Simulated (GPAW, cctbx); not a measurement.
# Zn2Cr2Ga: deformation density and structure factors from DFT

Question: by how much does bonding change the X-ray structure factors of Zn2Cr2Ga, and what does a routine refinement make of it?

The cell comes from substitution in a known structure type and wasn't matched to any measured phase. All numbers below are calculated.

## 1. Find the equilibrium geometry

The density hangs on the geometry, so cell and atoms are relaxed first, with the symmetry held. The cutoff is set higher than for the density because stress converges slowly with plane waves.

Settings: GPAW 26.7.0, PBE, 570 eV, 5×5×4 k-points (along the axes of the calculation cell), Fermi–Dirac width 0.1 eV, spin-polarised, BFGS to 0.03 eV/Å.

```text
cell
1.0
     4.088000000    0.000000000    0.000000000
    -2.044000000    3.540311851    0.000000000
     0.000000000    0.000000000    5.023000000
Ga Zn Cr
1 2 2
Direct
0.000000000 0.000000000 0.000000000
0.666666667 0.333333333 0.857600000
0.333333333 0.666666667 0.142400000
0.666666667 0.333333333 0.379800000
0.333333333 0.666666667 0.620200000
```

```console
$ OMP_NUM_THREADS=1 mpirun -n 4 gpaw python run.py > gpaw.log
```

```text
BFGS:    0      -21.059591        1.766591
BFGS:    1      -21.210635        1.582777
BFGS:    2      -21.724447        0.865374
BFGS:    3      -21.820330        0.858407
...
BFGS:   10      -21.934313        0.076190
BFGS:   11      -21.935169        0.040852
BFGS:   12      -21.935670        0.025039
cell  4.2491 4.2491 5.3482  90.00 90.00 120.00
volume 83.626 A^3, largest force 0.017 eV/A, largest stress 0.24 GPa
```

The cell moved far, while the k-mesh and basis were chosen for the start, so the final shape may be somewhat biased.

After 12 steps the volume has changed by +15.0 % and the energy by -0.876 eV; the largest stress left is 0.24 GPa. It took 2.8 min on 4 cores of Intel(R) Xeon(R) Platinum 8488C (Sapphire Rapids) (shared host), peak memory 1.2 GiB.

Relaxed structure: P-3m1 (no. 164), a = 4.2491 Å, b = 4.2491 Å, c = 5.3482 Å, α = 90.00°, β = 90.00°, γ = 120.00°.

```
atom  mult.    x    y       z
 Ga1      1    0    0       0
 Zn1      2  2/3  1/3  0.8223
 Cr1      2  2/3  1/3  0.3320
```

## 2. The all-electron density

X-rays see the whole electron density, so the PAW density is rebuilt with its core regions. Subtracting spherical free atoms from the same code cancels the cores and leaves the deformation density Δρ, the part due to bonding.

Settings: PBE, 450 eV, 6×6×5 k-points (along the axes of the calculation cell), Fermi–Dirac width 0.1 eV, spin-polarised; primitive cell of 5 atoms.

```console
$ OMP_NUM_THREADS=1 mpirun -n 4 gpaw python run.py > gpaw.log
```

```text
|iter:   1|       0s |  -24.477470 | +0.30 |       |  +5.9824|
|iter:   2|       2s |  -22.501377 | -1.31 | -0.73 |  +6.0062|
|iter:   3|       3s |  -21.492108 | -1.20 | -0.85 |  +6.1708|
...
|iter:  11|      13s |  -21.854819c| -6.64 | -4.11c|  +7.1533|
|iter:  12|      14s |  -21.854818c| -7.15 | -4.44c|  +7.1539|
|iter:  13|      15s |  -21.854818c| -7.62c| -5.09c|  +7.1539|
```

```text
grid (42, 42, 54)  electrons 139.000  moved by bonding 1.017 e
deformation density beyond 0.5 A of the nuclei: max 0.061, min -0.195 e/A^3
atom        x       y       z   Voronoi charge  moment
Ga1    0.0000  0.0000  0.0000     -0.060      -0.08
Zn2    0.6667  0.3333  0.8223     -0.057      -0.03
Zn3    0.3333  0.6667  0.1777     -0.057      -0.03
Cr4    0.6667  0.3333  0.3320      0.087       3.18
Cr5    0.3333  0.6667  0.6680      0.087       3.18
mean inner potential of superposed free atoms 18.746 V
total magnetic moment 7.154 muB
```

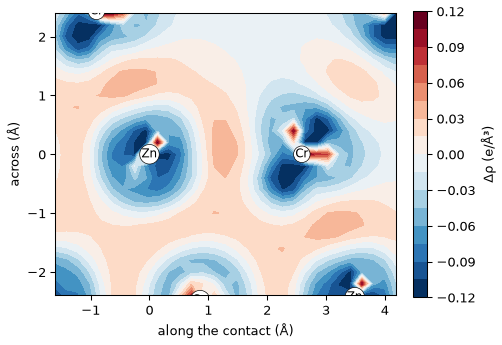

Deformation density in a plane through the shortest contact of the Zn atom at the origin; red gains electrons, blue loses them.

Ga gains most (-0.06 e) and Cr loses most (+0.09 e); Ga is the most electronegative element, but the order of the others doesn't follow electronegativity. Along the shortest contact from the Zn atom at the map's origin, Zn–Cr at 2.59 Å, Δρ is +0.04 e/Å³ at the midpoint: little piles up between the atoms, as is usual in a metallic crystal, which this run finds. At the midpoints of other shortest contacts it is +0.03 (Ga–Zn, 2.63 Å), +0.03 (Ga–Cr, 3.03 Å), +0.03 (Cr–Cr, 3.04 Å) and +0.02 (Zn–Zn, 3.10 Å) e/Å³. Point values carry grid noise of about 0.01 e/Å³. The cell's moment is 7.15 μB; the largest inside an atomic sphere is 3.18 μB. The run needed 13 iterations, 23 s.

## 3. From the density to structure factors

The Fourier components of Δρ, added to those of the free atoms, give the static X-ray structure factors; the Mott–Bethe relation turns them into the Fourier components V of the potential that fast electrons feel.

```text
static structure factors of the conventional cell: F in electrons, V (Mott-Bethe) in volts
   h  k  l      d  |F| table  |F| free   |F| DFT   change   |V| free  |V| DFT  change %
   0  0  1  5.3482    31.941    32.003    32.015    0.012     2.616    2.598     -0.7
   1  0  0  3.6798    19.851    19.748    19.639   -0.109     2.414    2.495      3.4
   1  0  1  3.0316    14.186    14.032    13.888   -0.144     2.575    2.647      2.8
   1  0 -1  3.0316    35.004    35.101    35.200    0.099     2.561    2.511     -1.9
   0  0  2  2.6741    24.335    24.156    24.018   -0.138     2.536    2.590      2.1
   1  0  2  2.1632    10.215    10.102     9.796   -0.306     1.202    1.280      6.5
   1  0 -2  2.1632   104.093   103.604   102.947   -0.657     8.928    9.097      1.9
   1  1  0  2.1245   103.814   103.317   102.736   -0.581     8.828    8.972      1.6
   1  1  1  1.9745    26.494    26.365    26.247   -0.118     1.561    1.587      1.6
   2  0  0  1.8399    15.118    15.021    14.831   -0.190     1.481    1.516      2.4
   0  0  3  1.7827    11.390    11.455    11.459    0.003     1.538    1.538     -0.0
   2  0  1  1.7398    30.007    29.789    29.695   -0.094     1.725    1.740      0.9
   2  0 -1  1.7398    10.387    10.468    10.414   -0.054     1.439    1.448      0.6
   1  1  2  1.6635    19.392    19.296    19.151   -0.145     1.718    1.740      1.3
```

The largest X-ray change is -0.66 e on 1 0 -2, 0.6 % of |F|. For electrons V goes as (Z − F)/g², so a change of F counts against Z − F, which is small at low angle and wherever the atoms' terms cancel: |V| of 102 moves by +6.5 % (1.20 to 1.28 V) against -3.0 % in |F|. The tabulated Hartree–Fock atoms differ from the free DFT atoms by up to 0.50 e, so the choice of reference atom matters too.

## 4. Refining ordinary atoms against data with bonding

Routine crystallography fits spherical atoms. To see the bias, intensities are simulated from tabulated atoms plus the DFT change ΔF, so that bonding alone can misfit (5510 reflections of the full sphere, merged to the counts below, to 0.4 Å, 0.5 % proportional noise plus counting noise, assumed isotropic U as listed, Δρ smeared by the mean U) and refined with cctbx over different ranges.

| range | data | R1 | GooF | U Ga1 (true 0.0045) | U Zn1 (true 0.0045) | U Cr1 (true 0.0049) | largest shift (Å) | Δρ max, min (e/Å³) |
| --- | --- | --- | --- | --- | --- | --- | --- | --- |
| all data | 564 | 0.0058 | 1.00 | 0.0045 | 0.0045 | 0.0049 | 0.0000 | 0.36, -0.32 |
| low resolution, d > 0.84 | 73 | 0.0039 | 1.18 | 0.0042 | 0.0043 | 0.0047 | 0.0003 | 0.07, -0.09 |
| high order, d < 0.75 | 464 | 0.0068 | 0.97 | 0.0045 | 0.0045 | 0.0049 | 0.0001 | 0.25, -0.25 |
| occupancies free, d > 0.7 | 120 | 0.0040 | 1.14 | 0.0045 | 0.0044 | 0.0048 | 0.0002 | 0.12, -0.12 |

With all data GooF is 1.00, so at this noise the bonding hardly shows; the top residual peak lies 1.28 Å from Cr and 1.34 Å from Zn, between them. No U is off by more than 3 s.u. at low resolution. With Ga1 held at 1 and the scale free, the other occupancies refine to Zn1 0.997(0.001) and Cr1 0.997(0.002), on sites that are all full: they absorb part of the misfit, and only ratios to the fixed site mean anything.

## 5. Answer

Bonding moves 1.02 e in the primitive cell of Zn2Cr2Ga and changes the structure factors of the conventional cell in the table above by at most 0.66 e (1 0 -2, 0.6 %), and among reflections above 2 % of the strongest by up to 3.0 % (102). The shortest bond, Zn–Cr, has Δρ = +0.04 e/Å³ at its midpoint, with no localised bond charge. With all data GooF is 1.00, so at this noise the bonding hardly shows. Limits: static density, frozen cores, no spin–orbit coupling; a ferromagnetic start is the only order tried, and the real ground state may be antiferromagnetic or insulating.

[Outputs are excerpts: Python notices, other lines and further rows are left out; steps that failed or that the build refused (PBEsol, TPSS) are not shown.]

[Logs are printed without paths, hosts, clocks, repeated set-up lines and the standing remarks that a program may print on its own settings, such as how far it seeks lower states.]
